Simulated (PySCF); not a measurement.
```xyz
5
charge 0, multiplicity 1
Si    0.3241    0.1130    0.0622
Br    2.5385    0.0308    0.1718
H    -0.2282   -0.5032    1.2899
H    -0.0865    1.5321   -0.0355
H    -0.1123   -0.6375   -1.1371
```

What structure does this define?

It has 5 atoms: 1 bromine, 3 hydrogen and 1 silicon (BrH3Si). SMILES: `[SiH3]Br`. Among its groups: Si–H bond. This geometry has C3v symmetry. Coordination: 1 Si tetrahedral.

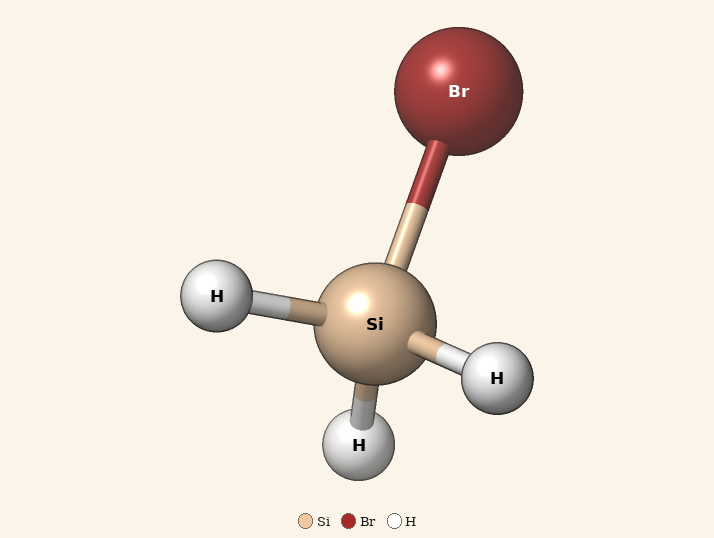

Figure made from data computed with PySCF.

Run time: the WP04/pcSseg-2 NMR shielding run behind this (5 atoms in its input) took 5.6 s on one thread of Arm Neoverse V1, with a peak memory of 0.68 GiB. The host was shared, so the time is rough.
